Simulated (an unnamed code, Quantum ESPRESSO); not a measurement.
# Band line-up of the ZnS/Si(110) superlattice, 5 + 5 layers, a = 5.351 Å, part 2 of 7

Aim: valence and conduction offsets of the ZnS/Si(110) superlattice, 5 + 5 layers, a = 5.351 Å from the line-up of mean potentials.

Quantum ESPRESSO 7.5; plane-wave DFT, LDA, GBRV ultrasoft pseudopotentials; cross-check by the unnamed code with PAW datasets.

So far. Step 3 (Ground state of bulk ZnS): The run needed 8 iterations to bring the estimated error under 1e-07 Ry.

### Step 4. Band structure of bulk ZnS

A bands run reads the converged density and follows the path given under K_POINTS.

Contents of a.bands.in:

```
&control
  prefix = 'a.bands'
  outdir = './out'
  pseudo_dir = './pseudo'
  calculation = 'bands'
/
&system
  ibrav = 0
  nat = 4
  ntyp = 2
  ecutwfc = 40
  ecutrho = 200
  occupations = 'smearing'
  smearing = 'fd'
  degauss = 0.002
  nbnd = 34
/
&electrons
  conv_thr = 1e-07
  mixing_beta = 0.5
  electron_maxstep = 120
/
ATOMIC_SPECIES
  Zn  65.3800  zn_lda_v1.uspp.F.UPF
  S   32.0600  s_lda_v1.4.uspp.F.UPF
CELL_PARAMETERS angstrom
  5.35100000000000 0.00000000000000 0.00000000000000
  0.00000000000000 3.78372838612922 0.00000000000000
  0.00000000000000 0.00000000000000 3.78372838612922
ATOMIC_POSITIONS crystal
  Zn  0.000000000000 0.000000000000 0.000000000000
  S   0.250000000000 0.500000000000 0.000000000000
  Zn  0.500000000000 0.500000000000 0.500000000000
  S   0.750000000000 0.000000000000 0.500000000000
K_POINTS crystal_b
6
  0.0000000000 0.0000000000 0.0000000000 20
  1.0000000000 0.0000000000 0.0000000000 1
  0.0000000000 0.0000000000 0.0000000000 20
  0.5000000000 0.0000000000 0.5000000000 1
  0.0000000000 0.0000000000 0.0000000000 20
  0.0000000000 0.5000000000 0.5000000000 1
```

The run is started by

```bash
cp -r out/a.save out/a.bands.save
cp out/a.xml out/a.bands.xml
OMP_NUM_THREADS=1 mpirun -n 4 pw.x -nk 4 -in a.bands.in > a.bands.out
```

The program printed:

```text
[banner, memory and clock lines left out]
Program PWSCF v.7.5 starts

          URL

     Atomic positions and unit cell read from directory:
     ./out/a.bands.save/

     Found identity + (  0.5000 -0.5000 -0.5000) symmetry
     This is a supercell, fractional translations are disabled
     Message from routine setup:
     using ibrav=0 with symmetry is DISCOURAGED, use correct ibrav instead

     G-vector sticks info

     bravais-lattice index     =            0
     lattice parameter (alat)  =      10.1119  a.u.
     unit-cell volume          =     516.9773 (a.u.)^3
     number of atoms/cell      =            4
     number of atomic types    =            2
     number of electrons       =        52.00
     number of Kohn-Sham states=           34
     kinetic-energy cutoff     =      40.0000  Ry
     charge density cutoff     =     200.0000  Ry
     Exchange-correlation=  SLA  PZ   NOGX NOGC
                           (   1   1   0   0   0   0   0)

     celldm(1)=  10.111924  celldm(2)=   0.000000  celldm(3)=   0.000000
     celldm(4)=   0.000000  celldm(5)=   0.000000  celldm(6)=   0.000000

     crystal axes: (cart. coord. in units of alat)
               a(1) = (   1.000000   0.000000   0.000000 )
               a(2) = (   0.000000   0.707107   0.000000 )
               a(3) = (   0.000000   0.000000   0.707107 )

     reciprocal axes: (cart. coord. in units 2 pi/alat)
               b(1) = (  1.000000  0.000000  0.000000 )
               b(2) = (  0.000000  1.414214  0.000000 )
               b(3) = (  0.000000  0.000000  1.414214 )

     PseudoPot. # 1 for Zn read from file:
     ./pseudo/zn_lda_v1.uspp.F.UPF
     Pseudo is Ultrasoft, Zval = 20.0
     Generated by new atomic code, or converted to UPF format
     Using radial grid of  943 points,  6 beta functions with:
                l(1) =   0
                l(2) =   0
                l(3) =   1
                l(4) =   1
                l(5) =   2
                l(6) =   2
     Q(r) pseudized with  8 coefficients,  rinner =    1.100   1.100   1.100
                                                       1.100   1.100

     PseudoPot. # 2 for S  read from file:
     ./pseudo/s_lda_v1.4.uspp.F.UPF
     Pseudo is Ultrasoft + core correction, Zval =  6.0
     Generated by new atomic code, or converted to UPF format
     Using radial grid of  907 points,  6 beta functions with:
                l(1) =   0
                l(2) =   0
                l(3) =   1
                l(4) =   1
                l(5) =   2
                l(6) =   2
     Q(r) pseudized with  8 coefficients,  rinner =    1.300   1.300   1.300
                                                       1.300   1.300

     atomic species   valence    mass     pseudopotential
     Zn               20.00    65.38000     Zn( 1.00)
     S                 6.00    32.06000     S ( 1.00)

      8 Sym. Ops. (no inversion) found

   Cartesian axes

     site n.     atom                  positions (alat units)
         1        Zn     tau(   1) = (   0.0000000   0.0000000   0.0000000  )
         2        S      tau(   2) = (   0.2500000   0.3535534   0.0000000  )
         3        Zn     tau(   3) = (   0.5000000   0.3535534   0.3535534  )
         4        S      tau(   4) = (   0.7500000   0.0000000   0.3535534  )

     number of k points=    63  Fermi-Dirac smearing, width (Ry)=  0.0020
                       cart. coord. in units 2pi/alat
        k(    1) = (   0.0000000   0.0000000   0.0000000), wk =   0.0317460
        k(    2) = (   0.0500000   0.0000000   0.0000000), wk =   0.0317460
        k(    3) = (   0.1000000   0.0000000   0.0000000), wk =   0.0317460
        k(    4) = (   0.1500000   0.0000000   0.0000000), wk =   0.0317460
        k(    5) = (   0.2000000   0.0000000   0.0000000), wk =   0.0317460
        k(    6) = (   0.2500000   0.0000000   0.0000000), wk =   0.0317460
        k(    7) = (   0.3000000   0.0000000   0.0000000), wk =   0.0317460
        k(    8) = (   0.3500000   0.0000000   0.0000000), wk =   0.0317460
        k(    9) = (   0.4000000   0.0000000   0.0000000), wk =   0.0317460
        k(   10) = (   0.4500000   0.0000000   0.0000000), wk =   0.0317460
        k(   11) = (   0.5000000   0.0000000   0.0000000), wk =   0.0317460
        k(   12) = (   0.5500000   0.0000000   0.0000000), wk =   0.0317460
        k(   13) = (   0.6000000   0.0000000   0.0000000), wk =   0.0317460
        k(   14) = (   0.6500000   0.0000000   0.0000000), wk =   0.0317460
        k(   15) = (   0.7000000   0.0000000   0.0000000), wk =   0.0317460
        k(   16) = (   0.7500000   0.0000000   0.0000000), wk =   0.0317460
        k(   17) = (   0.8000000   0.0000000   0.0000000), wk =   0.0317460
        k(   18) = (   0.8500000   0.0000000   0.0000000), wk =   0.0317460
        k(   19) = (   0.9000000   0.0000000   0.0000000), wk =   0.0317460
        k(   20) = (   0.9500000   0.0000000   0.0000000), wk =   0.0317460
        k(   21) = (   1.0000000   0.0000000   0.0000000), wk =   0.0317460
        k(   22) = (   0.0000000   0.0000000   0.0000000), wk =   0.0317460
        k(   23) = (   0.0250000   0.0000000   0.0353553), wk =   0.0317460
        k(   24) = (   0.0500000   0.0000000   0.0707107), wk =   0.0317460
        k(   25) = (   0.0750000   0.0000000   0.1060660), wk =   0.0317460
        k(   26) = (   0.1000000   0.0000000   0.1414214), wk =   0.0317460
        k(   27) = (   0.1250000   0.0000000   0.1767767), wk =   0.0317460
        k(   28) = (   0.1500000   0.0000000   0.2121320), wk =   0.0317460
        k(   29) = (   0.1750000   0.0000000   0.2474874), wk =   0.0317460
        k(   30) = (   0.2000000   0.0000000   0.2828427), wk =   0.0317460
        k(   31) = (   0.2250000   0.0000000   0.3181981), wk =   0.0317460
        k(   32) = (   0.2500000   0.0000000   0.3535534), wk =   0.0317460
        k(   33) = (   0.2750000   0.0000000   0.3889087), wk =   0.0317460
        k(   34) = (   0.3000000   0.0000000   0.4242641), wk =   0.0317460
        k(   35) = (   0.3250000   0.0000000   0.4596194), wk =   0.0317460
        k(   36) = (   0.3500000   0.0000000   0.4949747), wk =   0.0317460
        k(   37) = (   0.3750000   0.0000000   0.5303301), wk =   0.0317460
        k(   38) = (   0.4000000   0.0000000   0.5656854), wk =   0.0317460
        k(   39) = (   0.4250000   0.0000000   0.6010408), wk =   0.0317460
        k(   40) = (   0.4500000   0.0000000   0.6363961), wk =   0.0317460
        k(   41) = (   0.4750000   0.0000000   0.6717514), wk =   0.0317460
        k(   42) = (   0.5000000   0.0000000   0.7071068), wk =   0.0317460
        k(   43) = (   0.0000000   0.0000000   0.0000000), wk =   0.0317460
[...]
15.6140  15.6140

          k = 0.0000 0.0000 0.0000 (  2173 PWs)   bands (ev):

  -117.3236-117.3227 -71.9566 -71.9566 -71.9566 -71.9557 -71.9556 -71.9556
    -6.4502  -5.0978   0.2446   0.2963   0.2963   0.2963   0.6567   0.6567
     0.8177   0.8177   0.8990   1.0474   2.1079   4.5314   4.5314   6.8940
     6.8941   6.8941   8.8737  10.0144  10.7673  13.0857  13.0857  13.0857
    17.7885  18.5144

          k = 0.0000 0.0354 0.0354 (  2193 PWs)   bands (ev):

  -117.3236-117.3227 -71.9566 -71.9566 -71.9566 -71.9557 -71.9556 -71.9556
    -6.4433  -5.0976   0.2487   0.2952   0.2979   0.2979   0.6544   0.6573
     0.8169   0.8182   0.8978   1.0528   2.1071   4.5154   4.5172   6.8210
     6.8740   6.8741   8.9529  10.0550  10.8044  13.0485  13.1142  13.1142
    17.7081  18.4002

          k = 0.0000 0.0707 0.0707 (  2201 PWs)   bands (ev):

  -117.3236-117.3227 -71.9566 -71.9566 -71.9566 -71.9557 -71.9556 -71.9556
    -6.4227  -5.0972   0.2607   0.2920   0.3029   0.3029   0.6480   0.6591
     0.8145   0.8197   0.8943   1.0681   2.1047   4.4696   4.4763   6.6297
     6.8153   6.8154   9.1616  10.1746  10.9135  12.9419  13.1985  13.1985
    17.4941  18.0980

          k = 0.0000 0.1061 0.1061 (  2213 PWs)   bands (ev):

  -117.3236-117.3227 -71.9566 -71.9566 -71.9565 -71.9557 -71.9556 -71.9556
    -6.3886  -5.0964   0.2796   0.2869   0.3111   0.3111   0.6389   0.6623
     0.8107   0.8221   0.8883   1.0915   2.1008   4.3998   4.4140   6.3695
     6.7217   6.7218   9.4481  10.3667  11.0890  12.7792  13.3350  13.3350
    17.1919  17.6879

          k = 0.0000 0.1414 0.1414 (  2220 PWs)   bands (ev):

  -117.3236-117.3227 -71.9566 -71.9566 -71.9565 -71.9557 -71.9556 -71.9556
    -6.3416  -5.0955   0.2802   0.3041   0.3226   0.3226   0.6284   0.6673
     0.8055   0.8254   0.8796   1.1205   2.0956   4.3143   4.3375   6.0753
     6.5985   6.5986   9.7732  10.6222  11.3220  12.5763  13.5186  13.5186
    16.8338  17.2358

          k = 0.0000 0.1768 0.1768 (  2222 PWs)   bands (ev):

  -117.3236-117.3227 -71.9566 -71.9566 -71.9565 -71.9557 -71.9556 -71.9556
    -6.2823  -5.0945   0.2723   0.3320   0.3371   0.3371   0.6178   0.6746
     0.7994   0.8296   0.8679   1.1523   2.0895   4.2223   4.2551   5.7659
     6.4519   6.4520  10.1112  10.9298  11.6017  12.3486  13.7434  13.7434
    16.4421  16.7100

          k = 0.0000 0.2121 0.2121 (  2216 PWs)   bands (ev):

  -117.3236-117.3227 -71.9566 -71.9566 -71.9565 -71.9557 -71.9556 -71.9556
    -6.2116  -5.0935   0.2636   0.3546   0.3546   0.3608   0.6081   0.6849
     0.7927   0.8344   0.8531   1.1841   2.0829   4.1328   4.1751   5.4509
     6.2882   6.2882  10.4424  11.2760  11.9146  12.1087  14.0037  14.0037
    16.0349  16.1434

          k = 0.0000 0.2475 0.2475 (  2196 PWs)   bands (ev):

  -117.3236-117.3227 -71.9566 -71.9566 -71.9565 -71.9557 -71.9556 -71.9556
    -6.1306  -5.0926   0.2547   0.3749   0.3749   0.3873   0.6000   0.6988
     0.7859   0.8350   0.8399   1.2128   2.0766   4.0537   4.1047   5.1356
     6.1132   6.1132  10.7475  11.6427  11.8664  12.2428  14.2942  14.2942
    15.6031  15.6325

          k = 0.0000 0.2828 0.2828 (  2214 PWs)   bands (ev):

  -117.3236-117.3227 -71.9566 -71.9566 -71.9566 -71.9557 -71.9556 -71.9556
    -6.0407  -5.0919   0.2462   0.3978   0.3978   0.4087   0.5940   0.7165
     0.7796   0.8142   0.8458   1.2358   2.0712   3.9920   4.0500   4.8228
     5.9322   5.9322  11.0041  11.6308  11.9999  12.5579  14.6103  14.6103
    15.1212  15.2641

          k = 0.0000 0.3182 0.3182 (  2210 PWs)   bands (ev):

  -117.3236-117.3227 -71.9566 -71.9566 -71.9566 -71.9557 -71.9556 -71.9556
    -5.9435  -5.0914   0.2388   0.4224   0.4228   0.4228   0.5903   0.7371
     0.7749   0.7918   0.8520   1.2507   2.0676   3.9527   4.0153   4.5142
     5.7499   5.7499  11.1781  11.4205  12.2889  12.8081  14.7571  14.9483
    14.9483  14.9818

          k = 0.0000 0.3536 0.3536 (  2218 PWs)   bands (ev):

  -117.3236-117.3227 -71.9566 -71.9566 -71.9566 -71.9557 -71.9556 -71.9556
    -5.8408  -5.0913   0.2329   0.4271   0.4496   0.4496   0.5890   0.7521
     0.7727   0.7761   0.8583   1.2559   2.0664   3.9392   4.0035   4.2112
     5.5702   5.5703  11.1318  11.3622  12.4080  12.9095  14.6130  14.8697
    15.3050  15.3051

          k = 0.0000 0.3889 0.3889 (  2206 PWs)   bands (ev):

  -117.3236-117.3227 -71.9566 -71.9566 -71.9566 -71.9557 -71.9556 -71.9556
    -5.7351  -5.0914   0.2290   0.4224   0.4777   0.4777   0.5903   0.7371
     0.7743   0.7918   0.8647   1.2507   2.0676   3.9151   3.9527   4.0153
     5.3968   5.3968  10.9456  11.3770  12.2889  12.8081  14.7571  14.9818
    15.6187  15.6780

          k = 0.0000 0.4243 0.4243 (  2202 PWs)   bands (ev):

  -117.3236-117.3227 -71.9566 -71.9566 -71.9566 -71.9557 -71.9556 -71.9556
    -5.6286  -5.0919   0.2272   0.4087   0.5064   0.5064   0.5940   0.7165
     0.7813   0.8142   0.8709   1.2358   2.0712   3.6273   3.9920   4.0500
     5.2326   5.2327  10.7617  11.3389  11.9999  12.5579  15.1212  15.2641
    15.8053  16.0648

          k = 0.0000 0.4596 0.4596 (  2204 PWs)   bands (ev):

  -117.3236-117.3227 -71.9566 -71.9566 -71.9566 -71.9557 -71.9556 -71.9556
    -5.5241  -5.0926   0.2275   0.3873   0.5350   0.5350   0.6000   0.6988
     0.7953   0.8350   0.8768   1.2128   2.0766   3.3499   4.0537   4.1047
     5.0805   5.0806  10.5936  11.2591  11.6427  12.2428  15.6031  15.6326
    16.0695  16.4632

          k = 0.0000 0.4950 0.4950 (  2204 PWs)   bands (ev):

  -117.3236-117.3227 -71.9566 -71.9566 -71.9566 -71.9557 -71.9556 -71.9556
    -5.4247  -5.0935   0.2295   0.3608   0.5627   0.5627   0.6081   0.6849
     0.8179   0.8531   0.8822   1.1840   2.0830   3.0855   4.1328   4.1751
     4.9429   4.9430  10.4442  11.1584  11.2761  11.9146  16.0350  16.1434
    16.3816  16.8705

          k = 0.0000 0.5303 0.5303 (  2202 PWs)   bands (ev):

  -117.3236-117.3227 -71.9566 -71.9566 -71.9566 -71.9557 -71.9557 -71.9556
    -5.3335  -5.0945   0.2327   0.3320   0.5885   0.5885   0.6178   0.6746
     0.8502   0.8679   0.8870   1.1523   2.0895   2.8376   4.2223   4.2551
     4.8221   4.8222  10.3154  10.9298  11.0539  11.6017  16.4421  16.7100
    16.7139  17.2827

          k = 0.0000 0.5657 0.5657 (  2208 PWs)   bands (ev):

  -117.3236-117.3227 -71.9566 -71.9566 -71.9566 -71.9557 -71.9557 -71.9557
    -5.2534  -5.0955   0.2363   0.3041   0.6113   0.6113   0.6284   0.6673
     0.8796   0.8912   0.8922   1.1205   2.0957   2.6110   4.3143   4.3375
     4.7201   4.7202  10.2084  10.6222  10.9575  11.3220  16.8339  17.0407
    17.2797  17.6933

          k = 0.0000 0.6010 0.6010 (  2216 PWs)   bands (ev):

  -117.3236-117.3227 -71.9566 -71.9566 -71.9566 -71.9557 -71.9557 -71.9557
    -5.1875  -5.0964   0.2397   0.2796   0.6304   0.6304   0.6389   0.6623
     0.8883   0.8945   0.9415   1.0915   2.1008   2.4128   4.3998   4.4139
     4.6388   4.6388  10.1241  10.3667  10.8769  11.0890  17.1919  17.3369
    17.8276  18.0902

          k = 0.0000 0.6364 0.6364 (  2216 PWs)   bands (ev):

  -117.3236-117.3227 -71.9566 -71.9566 -71.9566 -71.9557 -71.9557 -71.9557
    -5.1384  -5.0972   0.2424   0.2607   0.6447   0.6447   0.6481   0.6591
     0.8943   0.8970   0.9918   1.0681   2.1047   2.2530   4.4696   4.4763
     4.5795   4.5795  10.0634  10.1746  10.8168  10.9135  17.4941  17.5763
    18.3172  18.4494

          k = 0.0000 0.6718 0.6718 (  2212 PWs)   bands (ev):

  -117.3236-117.3227 -71.9566 -71.9566 -71.9566 -71.9557 -71.9557 -71.9557
    -5.1081  -5.0976   0.2441   0.2487   0.6535   0.6537   0.6546   0.6573
     0.8977   0.8985   1.0317   1.0528   2.1071   2.1461   4.5154   4.5171
     4.5435   4.5435  10.0267  10.0550  10.7798  10.8044  17.7081  17.7335
    18.6843  18.7215

          k = 0.0000 0.7071 0.7071 (  2212 PWs)   bands (ev):

  -117.3236-117.3227 -71.9566 -71.9566 -71.9566 -71.9557 -71.9557 -71.9557
    -5.0978  -5.0978   0.2445   0.2448   0.6563   0.6567   0.6567   0.6571
     0.8988   0.8992   1.0474   1.0474   2.1079   2.1079   4.5314   4.5314
     4.5314   4.5315  10.0144  10.0144  10.7673  10.7673  17.7885  17.7885
    18.8283  18.8284

     XML data file, pseudopotentials, collected wavefunctions

```

Numbers from this step:

```
valence top, on the run's zero       : 6.894 eV
conduction bottom, on the run's zero : 8.874 eV
gap by band count                    : 1.980 eV
```

Band numbers count within the set of bands kept for display; the cell holds two formula units, so the X point along 001 folds onto the zone centre. Electronic bands along the path, in eV, zero at the Fermi level, which the smearing puts inside the gap; v1 is the highest filled band, c1 the lowest empty one:

```csv
point,v4,v3,v2,v1,c1,c2,c3,c4
L,-1.49,-1.49,-1.49,-1.49,2.57,2.57,6.17,6.17
Γ,-2.93,-0.57,-0.57,-0.57,1.41,2.55,3.31,5.62
X,-2.93,-2.93,-2.93,-2.93,2.55,2.55,3.31,3.31
```

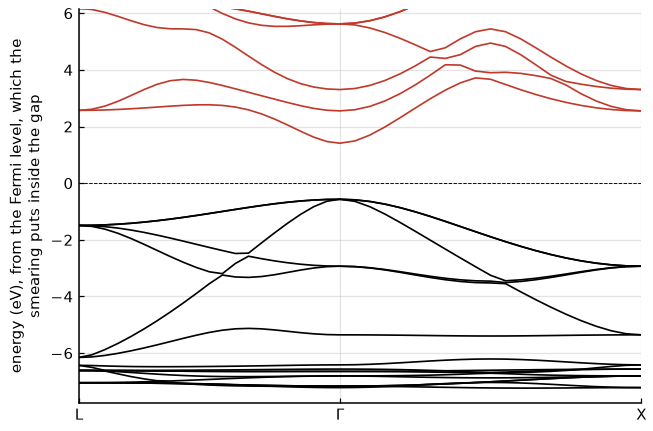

Electronic bands along the path; lines of filled and empty bands in two colours.

### Step 5. Electrostatic potential of bulk ZnS

plot_num = 11 writes the bare and Hartree potential, whose mean serves as the common reference.

Contents of a.pot.in:

```
&inputpp
  prefix = 'a'
  outdir = './out'
  filplot = 'a.pot.dat'
  plot_num = 11
/
```

The run is started by

```bash
OMP_NUM_THREADS=1 mpirun -n 4 pp.x -in a.pot.in > a.pot.out
```

The program printed:

```text
[banner, memory and clock lines left out]
Program POST-PROC v.7.5 starts

          URL

     ./out/a.save/

     IMPORTANT: XC functional enforced from input :
     Exchange-correlation= PZ
                           (   1   1   0   0   0   0   0)
     Any further DFT definition will be discarded
     Please, verify this is what you really want

     Calling punch_plot, plot_num =  11
     Writing data to file  a.pot.dat
     Message from routine chdens:
     namelist plot not found or invalid, exiting
```

Electrostatic potential energy of an electron; zero at the Fermi level, which the smearing puts inside the gap. Table of potential energy, planar mean by z:

```
z (Å)  potential energy, planar mean (eV)
 0.00                               -8.90
 0.21                               -7.70
 0.42                               -4.62
 0.63                               -1.23
 0.84                               0.669
 1.05                               0.669
 1.26                               -1.23
 1.47                               -4.62
 1.68                               -7.70
 2.00                               -8.59
 2.21                               -6.32
 2.42                               -2.84
 2.63                             -0.0317
 2.84                               0.895
 3.05                             -0.0317
 3.26                               -2.84
 3.47                               -6.32
 3.68                               -8.59
```

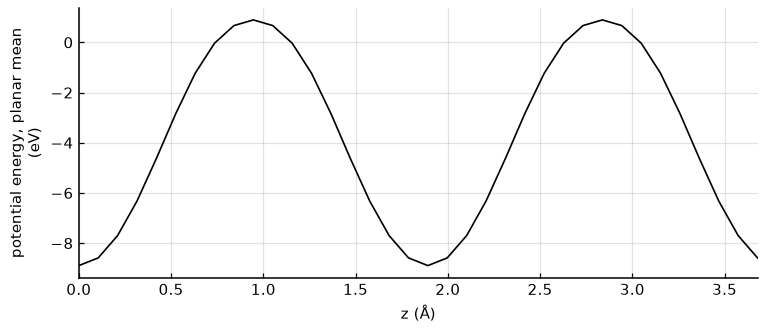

Potential energy, planar mean against z.

### Step 6. Planar and running averages of bulk ZnS

average.x takes the planar mean and smooths it over a window of one repeat.

Contents of a.avg.in:

```
1
a.pot.dat
1.0
40
3
7.1502103798
```

The run is started by

```bash
OMP_NUM_THREADS=1 average.x < a.avg.in > a.avg.out
```

The program printed:

```text
[banner, memory and clock lines left out]
Program AVERAGE v.7.5 starts

          URL

     Reading header from file  a.pot.dat
     Reading data from file  a.pot.dat
     Output written to file avg.dat

[...]
```

This step gave:

- average.x's running mean over the crystal, on the run's own zero: 3.611 eV
- mean potential by an exact Fourier window over the crystal, on the run's own zero: 3.611 eV

Electrostatic potential energy of an electron; zero at the Fermi level, which the smearing puts inside the gap; window 3.7837 Å. The potential energy, running mean stays at -3.85 eV for z from 0 to 3.69 Å.

(Part 2 of 7 ends here.)

[Logs are printed without paths, hosts, clocks, repeated set-up lines and the standing remarks that a program may print on its own settings, such as how far it seeks lower states.]

[Hosts, paths, dates, database ids (printed as entryN), source tags and the programs' standing remarks are cut or masked in the printed files.]

[Maps of the electrostatic potential energy from the unnamed code leave out the sawtooth potential of an applied field or a dipole correction, so their vacuum need not be flat; planar profiles and work functions include it.]
